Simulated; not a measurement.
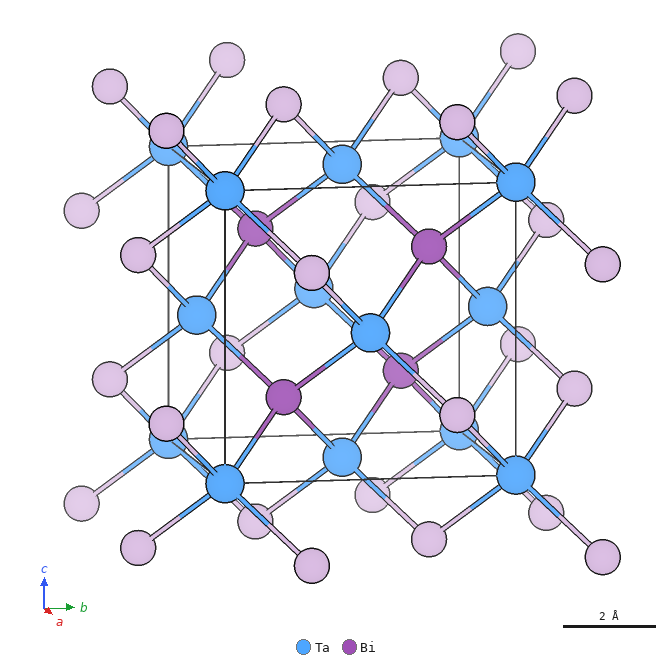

The crystal in a ball-and-stick representation, seen slightly off an axis. The conventional unit cell is drawn as a box. Periodic images bonded to atoms of the box are shown as well, in fainter colours.

TaBi, zinc blende (sphalerite type), space group F-43m (No. 216), a = 6.461 Å, b = 6.461 Å, c = 6.461 Å, α = 90.00°, β = 90.00°, γ = 90.00°. The structure comes from a structure type filled with these elements by a generator (whether the compound takes this form wasn't checked). Earlier steps of the study, as a rule a relaxation of our own, may have changed the cell and positions, so they can lie some per cent off the listed ones. It was run through an electronic-structure code as a DFT input.

This one geometry was computed with an electronic-structure code (DFT, plane waves, PAW) at five levels of theory: LDA, PBEsol, r2SCAN, PBE with spin-orbit coupling and PBE.

### Which level gives the highest pressure at this volume, and what does that say about its equilibrium volume?

Highest: PBE with spin-orbit coupling (0.2 GPa) and PBE (0.0 GPa), which points to the largest equilibrium volume. Lowest, with the smallest volume: LDA (-4.3 GPa). Levels within 0.5 GPa of each other can't be told apart.

### How does the band gap change with the level of theory?

All levels give a metal.

### Collect the results in a table.

| level | cutoff (eV) | k-mesh of the run's cell | gap (eV) | pressure (GPa) |
| --- | --- | --- | --- | --- |
| LDA | 420 | 10×10×10 | metal | -4.3 |
| PBEsol | 420 | 10×10×10 | metal | -2.7 |
| r2SCAN | 500 | 10×10×10 | metal | -1.5 |
| PBE with spin-orbit coupling | 420 | 10×10×10 | metal | 0.2 |
| PBE | 420 | 10×10×10 | metal | 0.0 |

Gaps are taken on the k-mesh, the band path or extra points of each run.

Wall times with 2 atoms in the input: PBE single point, 2.4 s; LDA single point, 3.3 s; PBEsol single point, 3.3 s; r2SCAN single point, 9.2 s; PBE single point with spin-orbit coupling, 20 s. They ran on 2 threads of Arm Neoverse V2. Launch command: `dft run input.yaml --threads 2 --pin off --max-ram 2662MiB --backend cpu --events-out ev --progress --plain --runs-dir out`. The times give a sense of scale, and aren't a controlled comparison. The hosts were shared, and the program was a development build.
